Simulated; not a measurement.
Structure of FrCl:

```xyz
2
Lattice="4.5026 0.0000 0.0000 0.0000 4.5026 0.0000 0.0000 0.0000 4.5026" Properties=species:S:1:pos:R:3 pbc="T T T"
Fr    0.0000    0.0000    0.0000
Cl    2.2513    2.2513    2.2513
```

Basis of the simulation: the input geometry of an electronic-structure calculation (not necessarily at equilibrium); the starting structure was generated, so it need not be a known form of this composition.

Predict the first 5 clear peaks of the X-ray G(r) with σ = 0.15 Å, and name the atom pairs.

Answer. 1. 3.89 Å: Fr–Cl at 3.90 Å
2. 4.49 Å: Fr–Fr at 4.50 Å
3. 6.37 Å: Fr–Fr at 6.37 Å
4. 7.51 Å: Fr–Cl at 7.47 Å; Fr–Fr at 7.80 Å
5. 9.01 Å: Fr–Fr at 9.01 Å

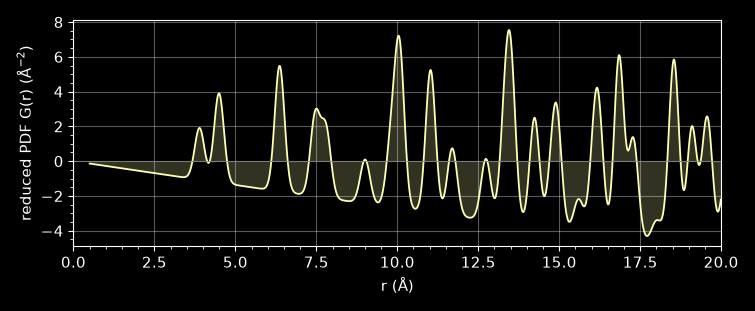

The curve is a calculated X-ray PDF: distances of the static structure, each pair weighted by the product of the atomic numbers (X-ray weights at Q = 0), broadened by Gaussians with σ = 0.15 Å, damped by exp(−(Q_damp r)²/2) with Q_damp = 0.020 Å⁻¹. There is no Q-range truncation.

Run time: the PBE single point behind this (2 atoms in its input) needed 7.6 s (wall time) on 2 threads (processor not recorded). The command was `dft run input.yaml --threads 2 --pin off --max-ram 2662MiB --backend cpu --events-out ev --progress --plain --runs-dir out`. The program was a development build.
